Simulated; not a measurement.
# The potential step between two gates: 2H-WS2 3 layers, 2H (AA')

Two oppositely charged gates put a neutral stack in a displacement field D. The voltage between them is D/ε₀ times an electrical distance, shorter than the real one because the stack screens.

Set-up. Plane waves with PAW datasets (the program's set soft_1), PBE-D3(BJ); isolated slab, charged sheets 5 Å from the outer atoms behind model barriers, atoms held. Voltages count from the uncharged case.

| run | D/ε₀ (V/nm) | step in an electron's potential, upper less lower gate (eV) |
| --- | --- | --- |
| run 1 | −1.810 | −1.796 |
| run 2 | 0.000 | 0.000 |
| run 3 | 0.905 | 0.898 |
| run 4 | 1.810 | 1.796 |
| run 5 | 2.714 | 2.694 |
| run 6 | 3.619 | ? |

Q: Estimate the withheld value from the rows shown.

A least-squares line through the 5 rows shown has slope 0.9924 and intercept 0.0001; no row lies more than 0.001 eV off it. The size of the slope, 0.992 nm, is the electrical distance; the sheets are 2.531 nm apart, and screening reaches beyond the outer atoms. At 3.619 it gives 0.9924 × 3.619 + 0.0001 = 3.592 eV, beyond the rows fitted. Rounding and scatter of the rows alone allow about ±0.001 eV there.

The run itself gives 3.591 eV: a miss of −0.001 eV, or 0.0 % of the value. Screening stays linear to within 1 % over this range.

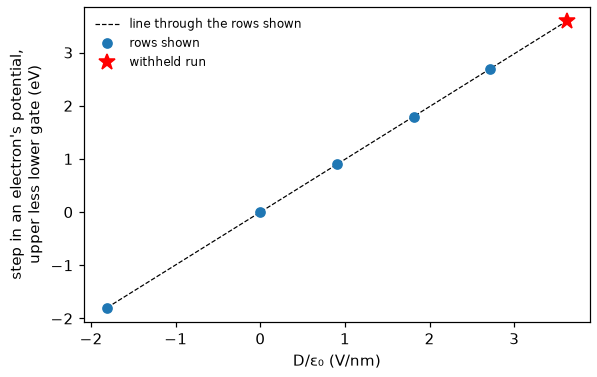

The fit and the withheld run.

**Limits.** The gates are model sheets, not atoms. Spin-orbit coupling is left out, which changes the bands of elements this heavy.

Wall times in the study that this comes from, which may hold more runs than are used here (PBE-D3(BJ), WS2, 9 atoms, cutoff 420 eV), all on 4 threads of Intel Xeon 6975P-C (Granite Rapids), shared host:

| run | k-mesh | runs | wall time |
| --- | --- | --- | --- |
| cell relaxation | 12×12×1 | 1 | 63 s |
| SCF, bands and DOS | 30×30×1 | 3 | 59 to 71 s each |
| SCF and bands | 30×30×1 | 3 | 65 to 67 s each |
